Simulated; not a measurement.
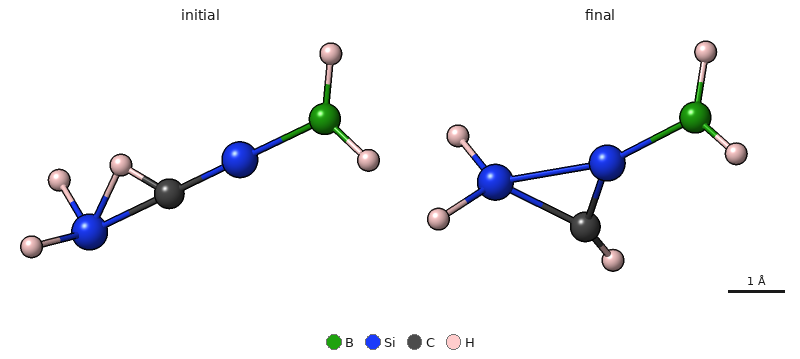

The structure of CH5BSi2 before (left) and after (right) a relaxation, at one scale.

The picture is a ball-and-stick view, seen at a tilt.



Method: RKS PBE-D4/def2-SVP.

The input:
```yaml
crystal:
  periodic: [false, false, false]
  atoms:
    - {symbol: B, position_ang: [-0.155798, 2.758908, -1.289695]}
    - {symbol: Si, position_ang: [-0.067660, 0.999020, -0.463751]}
    - {symbol: C, position_ang: [0.004274, -0.466491, 0.220415]}
    - {symbol: Si, position_ang: [0.109945, -2.106067, 0.985445]}
    - {symbol: H, position_ang: [-0.268416, 3.711754, -0.587065]}
    - {symbol: H, position_ang: [-0.095388, 2.833956, -2.475034]}
    - {symbol: H, position_ang: [0.168356, -0.679241, 1.245801]}
    - {symbol: H, position_ang: [1.547311, -2.450689, 1.166077]}
    - {symbol: H, position_ang: [-0.553249, -2.135727, 2.317164]}
basis:
  gaussian: {orbitals: def2-SVP}
hamiltonian: {xc: pbe, dispersion: d4}
relax: {f_tol: 0.03, max_steps: 250}
```

Launched with:
```bash
dft run in.yaml --threads 2 --pin off --events-out ev --progress --plain --max-ram 4352MiB
```

Question: What changed between the two?

Answer: The atom that moves furthest after the best rigid fit is H7 (2.59 Å). By element the largest moves are H 2.59 Å, Si 1.12 Å, C 0.82 Å, B 0.55 Å. Some distances before and after: Si4–H7 1.452 → 2.771 Å, Si2–Si4 3.431 → 2.283 Å, Si2–C3 1.619 → 1.762 Å, C3–H7 1.060 → 1.102 Å. Among the angles between lasting bonds that change: Si2–C3–Si4 179.2° → 78.5°, Si4–C3–H7 53.2° → 138.9°, B1–Si2–C3 179.9° → 138.3°. The energy falls by 77.0 kcal/mol in 37 accepted moves (41 points after the start). The largest force component goes from 4.1 to 0.015 eV/Å. The line search rejected the trial steps at points 26, 32, 38, 40 of the run, counted from 0. Cost: 53 s on 2 threads of Arm Neoverse V2 (shared host).
